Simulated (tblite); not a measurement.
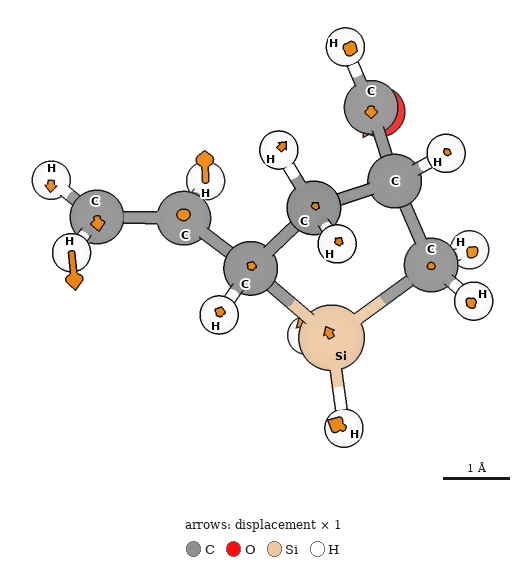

This is a relaxation of C7H12OSi. The starting structure is drawn; orange arrows show the displacements, at their true length. The two geometries are superimposed by the best rigid fit.

A ball-and-stick model, seen face on.

Method: GFN2-xTB geometry optimisation, gas phase (tblite). 

Which element moves most?

Answer. Hydrogen: up to 0.78 Å, against 0.49 Å for oxygen.

Describe the change and its energy.

Answer. Over 139 geometry steps the energy falls by 23.9 kJ/mol. The largest move after the best rigid fit is that of an H atom, 0.78 Å. Largest moves by element: H 0.78 Å, O 0.49 Å, C 0.27 Å, Si 0.21 Å. Among the contacts that change: C–Si 1.973 → 1.930 Å, C–C 1.354 → 1.321 Å, C–C 1.526 → 1.499 Å, C–O 1.226 → 1.200 Å. Among the angles between lasting bonds that change: C–C–H 111.8° → 107.9°, C–C–H 109.0° → 112.7°, Si–C–H 106.6° → 110.2°. Among other motions, torsion angles change about C–C by about 30°. The run took 1.8 s on 1 thread of Arm Neoverse N1 (shared host).
